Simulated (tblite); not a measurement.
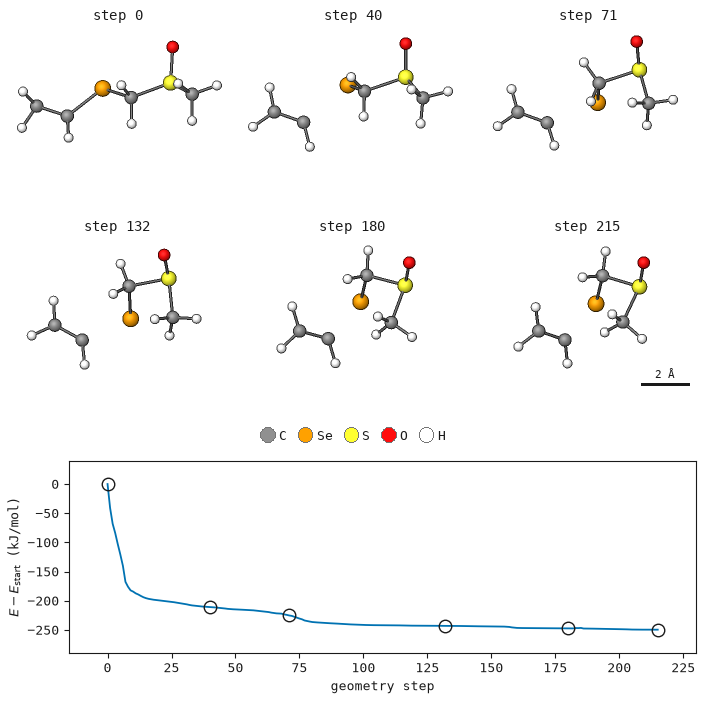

Frames of a relaxation of C4H8OSSe (charge −1, multiplicity 2), marked on the history of the run. The picture is a ball-and-stick view, seen at a tilt.

Theory: GFN2-xTB geometry optimisation, gas phase in tblite. 

Question: Describe the path.

Answer: The largest move after the best rigid fit is that of an H atom, 2.90 Å. Largest moves by element: H 2.90 Å, C 2.17 Å, O 1.41 Å, Se 1.36 Å, S 0.39 Å. Some distances before and after: C–Se 1.891 → 2.483 Å, C–Se 2.904 → 3.382 Å, C–C 1.460 → 1.316 Å, C–S 1.782 → 1.834 Å. Bonds break, among them: C–Se (1.89 → 2.48 Å). Bond angles that change, for instance: C–C–H 108.0° → 123.9°, C–C–H 110.9° → 122.4°, C–S–C 105.4° → 95.6°. Groups turn about C–S by about 110°, C–S by about 35°. The energy falls by 249.5 kJ/mol in 215 geometry steps. Cost: 1.6 s on 1 thread of Arm Neoverse V1, on a shared host. From step 0 to 40: an H atom moves most (0.85 Å), energy −210.5 kJ/mol. From step 40 to 71: an H atom moves most (1.17 Å), energy −14.6 kJ/mol. From step 71 to 132: an H atom moves most (0.84 Å), energy −17.7 kJ/mol. From step 132 to 180: an H atom moves most (1.21 Å), energy −4.28 kJ/mol. From step 180 to 215: an H atom moves most (0.56 Å), energy −2.28 kJ/mol.
